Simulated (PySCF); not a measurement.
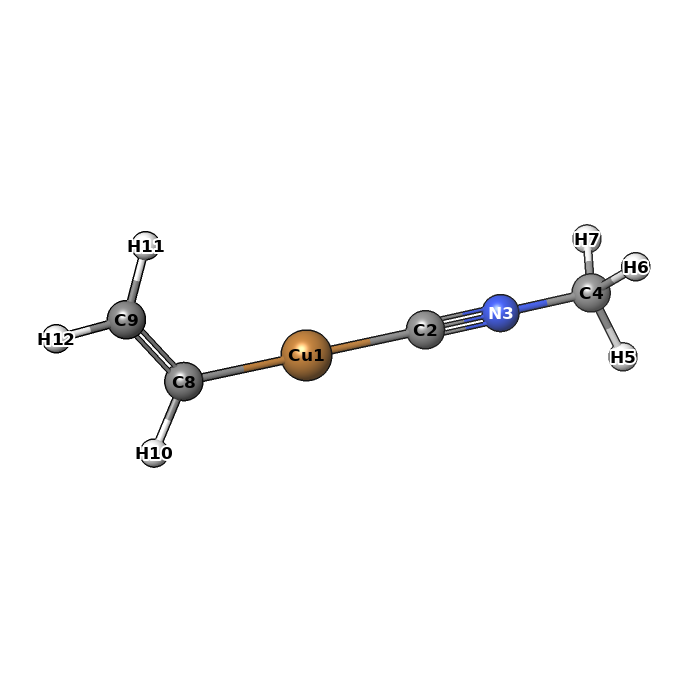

The species is neutral and a spin singlet. Computed geometry: PBE0-D3(BJ)/def2-SVP optimisation. No frequency run is at hand to confirm it as a minimum. Properties computed with delta-SCF UKS SCAN, pcX-2 on the ionised atom (unc-x2c-TZVPall on a metal), pcseg-1 elsewhere, spin-free X2C (PySCF 2.14.0).

Give the core-electron binding energies (to vacuum; p and d levels without spin–orbit splitting) of Cu1 2p, C2 1s, N3 1s, C4 1s, C8 1s, C9 1s.

| atom | level | binding energy (eV) |
| --- | --- | --- |
| Cu1 | 2p | 944.6 |
| C2 | 1s | 292.3 |
| N3 | 1s | 406.5 |
| C4 | 1s | 293.7 |
| C8 | 1s | 288.3 |
| C9 | 1s | 288.7 |

The PySCF run behind this (12 atoms in its input) took 1.9 min on one thread of Intel Xeon at 2.7 GHz, with a peak memory of 0.59 GiB. The host was shared with other jobs, which can slow a run.
